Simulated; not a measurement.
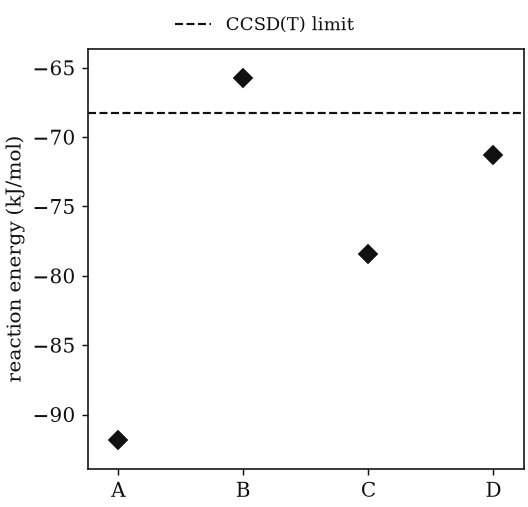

Electronic reaction energy of CH₆BGa (B[CH2][GaH2]) + HF (F) → GaH₂F ([F][GaH2]) + CH₅B (BC) (SMILES in brackets) at several levels (functionals in def2-TZVPP unless a basis is named), isolated molecules at PBE0-D4 triple-zeta geometries, minima by their frequencies, no zero-point or thermal terms. The line is frozen-core CCSD(T) at the basis limit (MP2 extrapolated from triple and quadruple zeta, plus CCSD(T) less MP2 in a smaller set). No dispersion term is added to B3LYP. The distance of SCS-MP2/def2-QZVPP to the limit includes basis error. The limit lies 4.8 kJ/mol from CCSD(T)/def2-TZVPP, so the line itself is uncertain by a part of that.

**The letters stand for B3LYP, LDA (SPW92), PBE0-D4 and SCS-MP2/def2-QZVPP. Which is which?**

A: B3LYP (−91.8 kJ/mol); B: LDA (SPW92) (−65.7 kJ/mol); C: SCS-MP2/def2-QZVPP (−78.4 kJ/mol); D: PBE0-D4 (−71.3 kJ/mol).

Note: no scalar relativity up to krypton; outer-core shells are correlated without core-valence functions, which makes the correlated values less sure.
